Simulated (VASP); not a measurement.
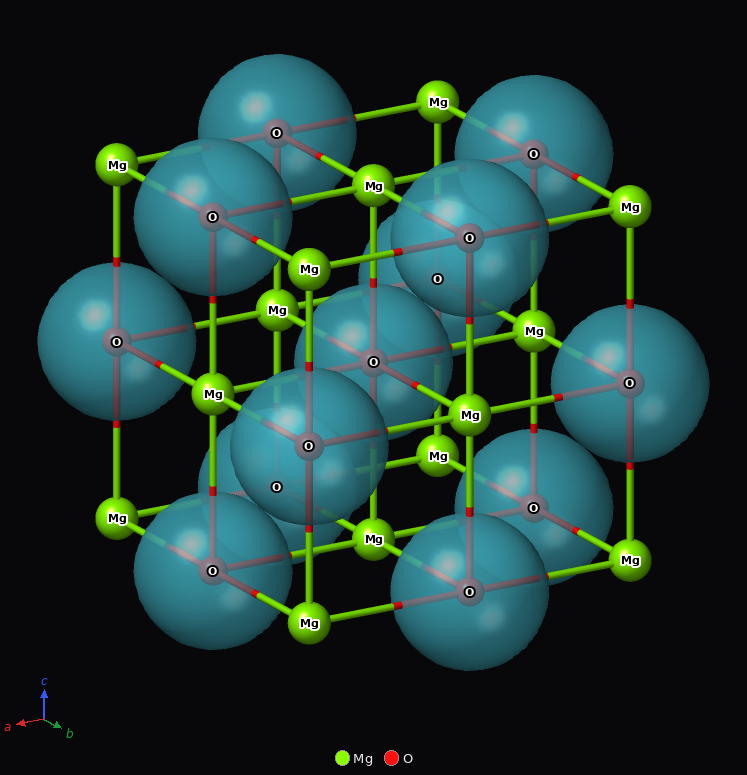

MgO. Isosurface of the valence pseudo-density at 0.6 e/Å³ (cyan), seen at an oblique angle. Sticks mark near contacts.

Space group Fm-3m; a generated structure, not necessarily the stable one.

All numbers below come from VASP 6.6.1, Kohn-Sham DFT of a periodic cell, LDA, VASP PAW LDA potentials, recommended.

Core electrons are frozen (PAW), and the valence fields are smoothed inside the atomic spheres.

### Which contacts does the surface bridge?

At this value the density breaks into separate islands; it holds about 65 % of the electrons treated as valence. It bridges none of the near contacts. It is pinched off along the sampled Mg–O (2.07 Å) contacts. On the grid the lowest density along these lines, outside the cores, is 0.26 e/Å³ (Mg–O, 2.07 Å).

Run time: the VASP run behind this (2 atoms in its input) took 6.8 s of wall time on one MPI rank of Intel Xeon Platinum 8559C (Emerald Rapids). The command was `mpirun -np 1 vasp_std > vasp.out`. The host was shared with other jobs.
